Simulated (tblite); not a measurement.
**Geometry relaxation of GeN₂H₆ (part 1 of 2)**

The run: geometry relaxation of GeN₂H₆, SMILES [NH2][GeH2][NH2]. Method and program: GFN2-xTB geometry optimisation, gas phase (tblite 0.8.0).

It belongs to a series of runs on one base structure; here: H on Ge replaced by NH2.

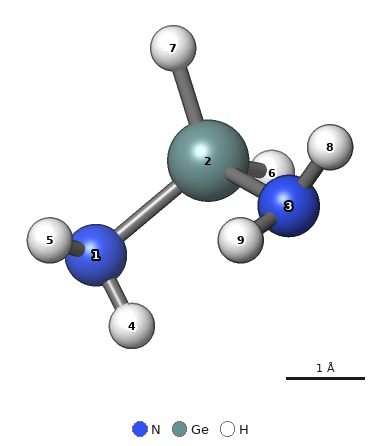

*The input geometry (ball-and-stick view, seen at a tilt; atoms are numbered from 1 in the order of the input). Sticks mark near contacts.*

## Summary

- outcome: converged
- total energy: −294.4757 eV
- hardware: 1 CPU thread, shared host
- peak memory: 0.18 GiB

## Input file
```
{"job": {"kind": "relax", "xc": "GFN2-xTB", "basis": "xTB"}, "charge": 0, "multiplicity": 1}
N      1.598800    -0.227000     0.215900
Ge    -0.031900     0.741200     0.251100
N     -1.308400    -0.554700    -0.076500
H      1.348200    -1.118800     0.704800
H      1.786300    -0.513400    -0.772100
H     -0.262800     1.315500     1.688000
H     -0.083500     1.848700    -0.813800
H     -2.151200    -0.191500    -0.557300
H     -0.881900    -1.294000    -0.665300
```

The first line tells a small driver script what to run in tblite; the rest is the geometry in Å.

Launched with:
```bash
OMP_NUM_THREADS=1 python <driver script> task.json out
```

## The program's output
```
step      E/eV     max force
  0    -294.18725    1.355
  1    -294.26629    0.865
  2    -294.30983    0.707
  3    -294.33723    0.396
  4    -294.34840    0.379
  5    -294.35557    0.310
  6    -294.36390    0.375
  7    -294.37376    0.418
  8    -294.38968    0.540
  9    -294.40232    0.393
 10    -294.40968    0.226
 11    -294.41478    0.198
 12    -294.41984    0.250
 13    -294.42502    0.242
 14    -294.42839    0.169
 15    -294.43052    0.176
 16    -294.43263    0.204
 17    -294.43589    0.304
 18    -294.44040    0.315
 19    -294.44441    0.172
 20    -294.44640    0.128
 21    -294.44773    0.121
 22    -294.44971    0.218
 23    -294.45202    0.231
 24    -294.45409    0.139
 25    -294.45548    0.078
 26    -294.45625    0.086
 27    -294.45697    0.110
 28    -294.45803    0.104
 29    -294.45930    0.084
 30    -294.46054    0.119
 31    -294.46155    0.109
 32    -294.46247    0.116
 33    -294.46313    0.076
 34    -294.46386    0.097
 35    -294.46474    0.112
 36    -294.46640    0.147
 37    -294.46770    0.151
 38    -294.46890    0.098
 39    -294.47000    0.083
 40    -294.47109    0.067
 41    -294.47186    0.070
 42    -294.47207    0.184
 43    -294.47263    0.068
 44    -294.47289    0.045
 45    -294.47336    0.055
 46    -294.47422    0.098
 47    -294.47489    0.098
 48    -294.47533    0.055
 49    -294.47549    0.035
 50    -294.47557    0.036
 51    -294.47562    0.031
 52    -294.47568    0.020
 53    -294.47571    0.011
 54    -294.47572    0.012
 55    -294.47573    0.013
 56    -294.47574    0.009
```

## Trajectory as extended XYZ (Å, eV, eV/Å), 51 of the 57 frames kept, from step=0 to step=56
```
9
Properties=species:S:1:pos:R:3:forces:R:3 step=0 energy=-294.18725
N     1.5988   -0.2270    0.2159   -1.0370  -0.7120  -0.5040
Ge   -0.0319    0.7412    0.2511    0.3980  -0.0730   0.4130
N    -1.3084   -0.5547   -0.0765   -0.1640   0.0030  -0.8470
H     1.3482   -1.1188    0.7048    0.4890   0.8650  -0.4180
H     1.7863   -0.5134   -0.7721   -0.0440   0.3150   1.0020
H    -0.2628    1.3155    1.6880    0.1350  -0.2800  -0.7560
H    -0.0835    1.8487   -0.8138    0.1610  -0.1560   0.2770
H    -2.1512   -0.1915   -0.5573    0.7380  -0.5210   0.4390
H    -0.8819   -1.2940   -0.6653   -0.6760   0.5590   0.3940
9
Properties=species:S:1:pos:R:3:forces:R:3 step=1 energy=-294.26629
N     1.5840   -0.2372    0.2087   -0.8420   0.1180  -0.1600
Ge   -0.0262    0.7402    0.2570    0.1910  -0.1760   0.1760
N    -1.3107   -0.5547   -0.0886    0.2670   0.2870  -0.0730
H     1.3551   -1.1064    0.6988    0.3010   0.2070  -0.0770
H     1.7856   -0.5089   -0.7578    0.0650   0.1190   0.3450
H    -0.2609    1.3115    1.6772    0.1280  -0.2440  -0.6090
H    -0.0812    1.8465   -0.8099    0.1800  -0.1630   0.2890
H    -2.1406   -0.1989   -0.5510    0.1120  -0.2450   0.0840
H    -0.8915   -1.2860   -0.6597   -0.4020   0.0970   0.0250
9
Properties=species:S:1:pos:R:3:forces:R:3 step=2 energy=-294.30983
N     1.5597   -0.2377    0.2027   -0.5010   0.4940   0.0690
Ge   -0.0200    0.7358    0.2630   -0.0460  -0.0930  -0.0980
N    -1.3052   -0.5480   -0.0941    0.3160   0.3590   0.2720
H     1.3644   -1.0977    0.6952    0.1710  -0.2010   0.1880
H     1.7869   -0.5047   -0.7452    0.1470   0.0300  -0.1220
H    -0.2573    1.3045    1.6596    0.1080  -0.1820  -0.3810
H    -0.0763    1.8420   -0.8019    0.2000  -0.1620   0.2840
H    -2.1347   -0.2070   -0.5471   -0.2220  -0.0520  -0.0480
H    -0.9039   -1.2812   -0.6573   -0.1730  -0.1920  -0.1630
9
Properties=species:S:1:pos:R:3:forces:R:3 step=3 energy=-294.33723
N     1.5335   -0.2304    0.1993   -0.0710   0.2610   0.1020
Ge   -0.0165    0.7316    0.2652   -0.2560   0.0660  -0.2950
N    -1.2968   -0.5372   -0.0945    0.1320   0.1680   0.1850
H     1.3744   -1.0943    0.6958    0.1300  -0.1860   0.2380
H     1.7906   -0.5008   -0.7378    0.1470   0.0680  -0.1970
H    -0.2528    1.2962    1.6401    0.0720  -0.1020  -0.1260
H    -0.0690    1.8357   -0.7909    0.2090  -0.1130   0.2250
H    -2.1336   -0.2141   -0.5443   -0.2860   0.0410  -0.0110
H    -0.9162   -1.2807   -0.6580   -0.0770  -0.2020  -0.1210
9
Properties=species:S:1:pos:R:3:forces:R:3 step=4 energy=-294.34840
N     1.5200   -0.2251    0.1986    0.1510  -0.0110   0.0470
Ge   -0.0193    0.7312    0.2613   -0.2440   0.0910  -0.2750
N    -1.2917   -0.5302   -0.0936   -0.1150  -0.0290  -0.0390
H     1.3819   -1.0941    0.6994    0.1210  -0.0320   0.1720
H     1.7946   -0.4971   -0.7361    0.1040   0.1160  -0.0880
H    -0.2494    1.2905    1.6287    0.0420  -0.0540   0.0020
H    -0.0618    1.8309   -0.7818    0.1990  -0.0190   0.1170
H    -2.1367   -0.2172   -0.5423   -0.1880   0.0360   0.0810
H    -0.9241   -1.2829   -0.6594   -0.0690  -0.0990  -0.0180
9
Properties=species:S:1:pos:R:3:forces:R:3 step=6 energy=-294.36390
N     1.5138   -0.2214    0.1997    0.1200  -0.1290  -0.0310
Ge   -0.0333    0.7331    0.2442    0.0760  -0.1690   0.0600
N    -1.2956   -0.5266   -0.0975   -0.2750  -0.1720  -0.1890
H     1.3978   -1.0930    0.7121    0.1100   0.1740   0.0060
H     1.8047   -0.4856   -0.7370    0.0450   0.1090   0.1070
H    -0.2435    1.2809    1.6162   -0.0070  -0.0280   0.0390
H    -0.0418    1.8272   -0.7676    0.1560   0.2080  -0.1480
H    -2.1509   -0.2191   -0.5345   -0.1260   0.0000   0.1070
H    -0.9378   -1.2896   -0.6609   -0.0990   0.0070   0.0490
9
Properties=species:S:1:pos:R:3:forces:R:3 step=7 energy=-294.37376
N     1.5132   -0.2204    0.2005    0.0410  -0.0770  -0.0460
Ge   -0.0417    0.7301    0.2330    0.2250  -0.2790   0.2150
N    -1.3046   -0.5279   -0.1034   -0.2410  -0.1430  -0.1460
H     1.4113   -1.0894    0.7220    0.1050   0.2080  -0.0680
H     1.8132   -0.4753   -0.7365    0.0370   0.0600   0.1590
H    -0.2396    1.2737    1.6091   -0.0370  -0.0250   0.0370
H    -0.0239    1.8299   -0.7615    0.1260   0.2690  -0.2440
H    -2.1653   -0.2196   -0.5270   -0.1340  -0.0220   0.0690
H    -0.9491   -1.2952   -0.6614   -0.1220   0.0100   0.0220
9
Properties=species:S:1:pos:R:3:forces:R:3 step=8 energy=-294.38968
N     1.5119   -0.2182    0.2015   -0.0450   0.0200  -0.0460
Ge   -0.0530    0.7194    0.2166    0.3450  -0.2800   0.3060
N    -1.3238   -0.5316   -0.1152   -0.1460  -0.0470  -0.0420
H     1.4379   -1.0798    0.7388    0.0980   0.1990  -0.1520
H     1.8298   -0.4559   -0.7332    0.0460  -0.0330   0.1870
H    -0.2332    1.2599    1.5963   -0.0870  -0.0210   0.0530
H     0.0113    1.8393   -0.7544    0.0750   0.2240  -0.2730
H    -2.1950   -0.2212   -0.5127   -0.1210  -0.0610   0.0100
H    -0.9723   -1.3060   -0.6630   -0.1650  -0.0020  -0.0430
9
Properties=species:S:1:pos:R:3:forces:R:3 step=9 energy=-294.40232
N     1.5091   -0.2150    0.2018   -0.0380   0.0720  -0.0300
Ge   -0.0586    0.7057    0.2050    0.2980  -0.1180   0.2270
N    -1.3437   -0.5347   -0.1265   -0.0330   0.0390   0.0380
H     1.4655   -1.0678    0.7526    0.0900   0.1400  -0.1700
H     1.8470   -0.4380   -0.7271    0.0750  -0.1020   0.1500
H    -0.2286    1.2459    1.5845   -0.1280  -0.0140   0.0930
H     0.0465    1.8507   -0.7509    0.0190   0.0640  -0.1960
H    -2.2256   -0.2241   -0.4990   -0.0820  -0.0830  -0.0260
H    -0.9980   -1.3167   -0.6656   -0.2020   0.0030  -0.0850
9
Properties=species:S:1:pos:R:3:forces:R:3 step=10 energy=-294.40968
N     1.5069   -0.2121    0.2014    0.0350   0.0920  -0.0150
Ge   -0.0569    0.6967    0.2018    0.1310   0.0450   0.0940
N    -1.3555   -0.5356   -0.1325    0.0420   0.0800   0.0640
H     1.4832   -1.0584    0.7575    0.0820   0.0440  -0.1060
H     1.8583   -0.4296   -0.7210    0.1070  -0.1210   0.0640
H    -0.2283    1.2375    1.5794   -0.1380  -0.0100   0.1190
H     0.0670    1.8575   -0.7517   -0.0140  -0.0730  -0.1030
H    -2.2442   -0.2274   -0.4915   -0.0380  -0.0740  -0.0260
H    -1.0168   -1.3226   -0.6687   -0.2060   0.0170  -0.0910
9
Properties=species:S:1:pos:R:3:forces:R:3 step=11 energy=-294.41478
N     1.5072   -0.2091    0.2007    0.1020   0.0920   0.0030
Ge   -0.0527    0.6926    0.2028   -0.0400   0.1410  -0.0130
N    -1.3615   -0.5349   -0.1346    0.0720   0.0900   0.0550
H     1.4941   -1.0520    0.7573    0.0740  -0.0380  -0.0220
H     1.8665   -0.4280   -0.7160    0.1270  -0.1080  -0.0260
H    -0.2315    1.2332    1.5800   -0.1290  -0.0130   0.1130
H     0.0772    1.8600   -0.7553   -0.0290  -0.1550  -0.0310
H    -2.2546   -0.2307   -0.4880    0.0030  -0.0430  -0.0020
H    -1.0311   -1.3250   -0.6721   -0.1800   0.0330  -0.0760
9
Properties=species:S:1:pos:R:3:forces:R:3 step=12 energy=-294.41984
N     1.5103   -0.2049    0.2000    0.1440   0.0570   0.0140
Ge   -0.0486    0.6915    0.2047   -0.1620   0.1700  -0.0860
N    -1.3657   -0.5328   -0.1355    0.0680   0.0760   0.0210
H     1.5050   -1.0467    0.7558    0.0590  -0.0730   0.0460
H     1.8762   -0.4294   -0.7117    0.1220  -0.0690  -0.0810
H    -0.2377    1.2294    1.5838   -0.1080  -0.0220   0.0740
H     0.0850    1.8596   -0.7605   -0.0390  -0.1960   0.0250
H    -2.2634   -0.2346   -0.4851    0.0430   0.0050   0.0360
H    -1.0475   -1.3260   -0.6767   -0.1270   0.0510  -0.0500
9
Properties=species:S:1:pos:R:3:forces:R:3 step=13 energy=-294.42502
N     1.5168   -0.1992    0.1994    0.1380  -0.0060   0.0110
Ge   -0.0467    0.6927    0.2057   -0.1840   0.1130  -0.1100
N    -1.3696   -0.5294   -0.1364    0.0380   0.0380  -0.0280
H     1.5183   -1.0417    0.7550    0.0370  -0.0490   0.0800
H     1.8894   -0.4322   -0.7082    0.0820  -0.0080  -0.0820
H    -0.2468    1.2247    1.5895   -0.0820  -0.0330   0.0090
H     0.0929    1.8559   -0.7664   -0.0500  -0.1930   0.0550
H    -2.2726   -0.2387   -0.4810    0.0700   0.0710   0.0810
H    -1.0682   -1.3261   -0.6828   -0.0490   0.0660  -0.0160
9
Properties=species:S:1:pos:R:3:forces:R:3 step=15 energy=-294.43052
N     1.5274   -0.1934    0.1991    0.0200  -0.0530  -0.0080
Ge   -0.0509    0.6954    0.2023    0.0180  -0.0930  -0.0070
N    -1.3729   -0.5241   -0.1392   -0.0100  -0.0120  -0.0420
H     1.5356   -1.0367    0.7582    0.0120   0.0490   0.0400
H     1.9073   -0.4336   -0.7069    0.0030   0.0530   0.0040
H    -0.2598    1.2169    1.5933   -0.0580  -0.0370  -0.0670
H     0.1008    1.8441   -0.7701   -0.0590  -0.0840  -0.0030
H    -2.2811   -0.2386   -0.4716    0.0300   0.1420   0.0990
H    -1.0929   -1.3240   -0.6903    0.0450   0.0370  -0.0150
9
Properties=species:S:1:pos:R:3:forces:R:3 step=16 energy=-294.43263
N     1.5310   -0.1925    0.1989   -0.0360  -0.0360  -0.0110
Ge   -0.0534    0.6937    0.1993    0.1180  -0.1570   0.0540
N    -1.3743   -0.5221   -0.1417   -0.0170  -0.0250  -0.0200
H     1.5432   -1.0338    0.7618    0.0100   0.0660   0.0150
H     1.9144   -0.4315   -0.7067   -0.0170   0.0520   0.0360
H    -0.2654    1.2122    1.5912   -0.0530  -0.0320  -0.0720
H     0.1034    1.8370   -0.7699   -0.0580  -0.0240  -0.0490
H    -2.2842   -0.2344   -0.4648   -0.0030   0.1460   0.0840
H    -1.1011   -1.3227   -0.6934    0.0560   0.0100  -0.0360
9
Properties=species:S:1:pos:R:3:forces:R:3 step=17 energy=-294.43589
N     1.5360   -0.1913    0.1984   -0.0910  -0.0040  -0.0060
Ge   -0.0552    0.6880    0.1954    0.2070  -0.1920   0.1130
N    -1.3773   -0.5194   -0.1460   -0.0210  -0.0420   0.0150
H     1.5563   -1.0277    0.7683    0.0150   0.0610  -0.0080
H     1.9261   -0.4269   -0.7056   -0.0330   0.0400   0.0610
H    -0.2755    1.2038    1.5865   -0.0410  -0.0220  -0.0660
H     0.1071    1.8253   -0.7707   -0.0560   0.0450  -0.1000
H    -2.2899   -0.2251   -0.4520   -0.0300   0.1340   0.0590
H    -1.1140   -1.3206   -0.6993    0.0490  -0.0200  -0.0690
9
Properties=species:S:1:pos:R:3:forces:R:3 step=18 energy=-294.44040
N     1.5430   -0.1896    0.1975   -0.1210   0.0240   0.0120
Ge   -0.0543    0.6766    0.1917    0.2320  -0.1650   0.1340
N    -1.3823   -0.5162   -0.1523   -0.0240  -0.0620   0.0530
H     1.5767   -1.0175    0.7776    0.0280   0.0290  -0.0180
H     1.9437   -0.4200   -0.7029   -0.0440   0.0230   0.0710
H    -0.2923    1.1908    1.5792   -0.0140  -0.0070  -0.0470
H     0.1113    1.8079   -0.7745   -0.0490   0.1020  -0.1320
H    -2.2988   -0.2086   -0.4314   -0.0230   0.0950   0.0320
H    -1.1334   -1.3175   -0.7101    0.0170  -0.0390  -0.1050
9
Properties=species:S:1:pos:R:3:forces:R:3 step=19 energy=-294.44441
N     1.5496   -0.1879    0.1970   -0.0930   0.0250   0.0350
Ge   -0.0493    0.6635    0.1908    0.1360  -0.0680   0.0810
N    -1.3874   -0.5142   -0.1574   -0.0070  -0.0770   0.0780
H     1.5967   -1.0072    0.7858    0.0440  -0.0200  -0.0040
H     1.9603   -0.4138   -0.6992   -0.0450   0.0100   0.0580
H    -0.3105    1.1784    1.5726    0.0230   0.0080  -0.0240
H     0.1126    1.7914   -0.7815   -0.0400   0.1060  -0.1130
H    -2.3063   -0.1901   -0.4104    0.0150   0.0410   0.0100
H    -1.1523   -1.3141   -0.7229   -0.0330  -0.0250  -0.1200
9
Properties=species:S:1:pos:R:3:forces:R:3 step=20 energy=-294.44640
N     1.5522   -0.1874    0.1974   -0.0360   0.0110   0.0490
Ge   -0.0441    0.6568    0.1927    0.0040   0.0190   0.0010
N    -1.3890   -0.5149   -0.1579    0.0250  -0.0790   0.0840
H     1.6054   -1.0032    0.7888    0.0520  -0.0540   0.0220
H     1.9664   -0.4118   -0.6966   -0.0340   0.0070   0.0310
H    -0.3195    1.1735    1.5701    0.0450   0.0150  -0.0100
H     0.1099    1.7846   -0.7877   -0.0320   0.0680  -0.0640
H    -2.3073   -0.1799   -0.4007    0.0370   0.0120   0.0010
H    -1.1603   -1.3118   -0.7312   -0.0600   0.0010  -0.1130
9
Properties=species:S:1:pos:R:3:forces:R:3 step=21 energy=-294.44773
N     1.5528   -0.1874    0.1985    0.0100  -0.0070   0.0560
Ge   -0.0409    0.6544    0.1945   -0.0830   0.0670  -0.0580
N    -1.3887   -0.5173   -0.1560    0.0260  -0.0700   0.0720
H     1.6089   -1.0028    0.7897    0.0490  -0.0610   0.0340
H     1.9672   -0.4114   -0.6949   -0.0240   0.0080   0.0110
H    -0.3228    1.1725    1.5695    0.0540   0.0190  -0.0030
H     0.1062    1.7831   -0.7925   -0.0260   0.0270  -0.0210
H    -2.3056   -0.1747   -0.3970    0.0600  -0.0060   0.0050
H    -1.1636   -1.3103   -0.7371   -0.0670   0.0230  -0.0980
9
Properties=species:S:1:pos:R:3:forces:R:3 step=22 energy=-294.44971
N     1.5535   -0.1879    0.2016    0.0600  -0.0260   0.0530
Ge   -0.0378    0.6527    0.1962   -0.1570   0.0990  -0.1140
N    -1.3874   -0.5224   -0.1512    0.0120  -0.0620   0.0340
H     1.6135   -1.0042    0.7913    0.0360  -0.0500   0.0410
H     1.9666   -0.4112   -0.6923   -0.0120   0.0100  -0.0030
H    -0.3254    1.1722    1.5689    0.0590   0.0250   0.0020
H     0.0996    1.7823   -0.7997   -0.0150  -0.0280   0.0340
H    -2.3008   -0.1678   -0.3925    0.0830  -0.0280   0.0180
H    -1.1681   -1.3077   -0.7473   -0.0650   0.0620  -0.0650
9
Properties=species:S:1:pos:R:3:forces:R:3 step=24 energy=-294.45409
N     1.5571   -0.1888    0.2117    0.0760  -0.0380   0.0160
Ge   -0.0383    0.6493    0.1924   -0.1040   0.0250  -0.0890
N    -1.3861   -0.5375   -0.1401   -0.0340  -0.0320  -0.0630
H     1.6325   -1.0070    0.8001   -0.0230   0.0350   0.0000
H     1.9690   -0.4068   -0.6848   -0.0030   0.0070   0.0180
H    -0.3300    1.1694    1.5635    0.0500   0.0420  -0.0020
H     0.0875    1.7767   -0.8145    0.0050  -0.0820   0.0780
H    -2.2897   -0.1510   -0.3758    0.0640  -0.0660   0.0440
H    -1.1883   -1.2984   -0.7776   -0.0300   0.1080  -0.0020
9
Properties=species:S:1:pos:R:3:forces:R:3 step=25 energy=-294.45548
N     1.5595   -0.1883    0.2151    0.0370  -0.0190   0.0000
Ge   -0.0413    0.6463    0.1875   -0.0110  -0.0370  -0.0160
N    -1.3881   -0.5418   -0.1394   -0.0310  -0.0090  -0.0500
H     1.6435   -1.0050    0.8055   -0.0440   0.0610  -0.0200
H     1.9740   -0.4029   -0.6813   -0.0030   0.0010   0.0290
H    -0.3320    1.1661    1.5592    0.0420   0.0460  -0.0060
H     0.0879    1.7713   -0.8168    0.0050  -0.0560   0.0460
H    -2.2890   -0.1459   -0.3658    0.0120  -0.0590   0.0390
H    -1.2009   -1.2938   -0.7890   -0.0070   0.0730  -0.0220
9
Properties=species:S:1:pos:R:3:forces:R:3 step=26 energy=-294.45625
N     1.5618   -0.1875    0.2168    0.0010   0.0130  -0.0100
Ge   -0.0431    0.6424    0.1838    0.0450  -0.0630   0.0370
N    -1.3906   -0.5433   -0.1409   -0.0140  -0.0060  -0.0250
H     1.6523   -1.0012    0.8094   -0.0500   0.0470  -0.0130
H     1.9798   -0.3997   -0.6783    0.0010  -0.0050   0.0230
H    -0.3342    1.1631    1.5554    0.0390   0.0460  -0.0090
H     0.0904    1.7653   -0.8173    0.0040  -0.0270   0.0130
H    -2.2909   -0.1429   -0.3570   -0.0340  -0.0440   0.0310
H    -1.2118   -1.2902   -0.7971    0.0070   0.0390  -0.0470
9
Properties=species:S:1:pos:R:3:forces:R:3 step=27 energy=-294.45697
N     1.5643   -0.1861    0.2183   -0.0180   0.0300  -0.0080
Ge   -0.0440    0.6370    0.1808    0.0650  -0.0590   0.0660
N    -1.3938   -0.5450   -0.1428   -0.0030  -0.0050  -0.0040
H     1.6617   -0.9962    0.8138   -0.0520   0.0280  -0.0010
H     1.9867   -0.3961   -0.6746    0.0080  -0.0110   0.0050
H    -0.3365    1.1600    1.5511    0.0360   0.0430  -0.0070
H     0.0935    1.7584   -0.8181    0.0020  -0.0060  -0.0110
H    -2.2942   -0.1401   -0.3467   -0.0580  -0.0340   0.0260
H    -1.2241   -1.2859   -0.8069    0.0170   0.0140  -0.0660
9
Properties=species:S:1:pos:R:3:forces:R:3 step=28 energy=-294.45803
N     1.5679   -0.1840    0.2208   -0.0330   0.0590  -0.0150
Ge   -0.0440    0.6288    0.1782    0.0580  -0.0320   0.0800
N    -1.3977   -0.5486   -0.1449    0.0230  -0.0080   0.0130
H     1.6724   -0.9892    0.8193   -0.0460  -0.0190   0.0320
H     1.9952   -0.3920   -0.6693    0.0210  -0.0180  -0.0230
H    -0.3381    1.1581    1.5456    0.0310   0.0350  -0.0020
H     0.0961    1.7488   -0.8199    0.0010   0.0080  -0.0310
H    -2.2982   -0.1373   -0.3319   -0.0870  -0.0180   0.0250
H    -1.2402   -1.2786   -0.8231    0.0310  -0.0080  -0.0790
9
Properties=species:S:1:pos:R:3:forces:R:3 step=29 energy=-294.45930
N     1.5722   -0.1809    0.2242   -0.0280   0.0470  -0.0040
Ge   -0.0434    0.6188    0.1764    0.0200   0.0190   0.0630
N    -1.4020   -0.5547   -0.1468    0.0250  -0.0050   0.0080
H     1.6833   -0.9816    0.8265   -0.0380  -0.0420   0.0480
H     2.0048   -0.3878   -0.6628    0.0330  -0.0240  -0.0480
H    -0.3378    1.1581    1.5394    0.0220   0.0200   0.0090
H     0.0981    1.7375   -0.8229   -0.0020   0.0100  -0.0400
H    -2.3032   -0.1352   -0.3135   -0.0740  -0.0190   0.0350
H    -1.2585   -1.2683   -0.8457    0.0420  -0.0070  -0.0700
```

The GFN2-xTB geometry optimisation behind this (9 atoms in its input) took 0.19 s on one thread of Intel Xeon at 2.7 GHz. The machine was shared with other jobs, which can slow a run.
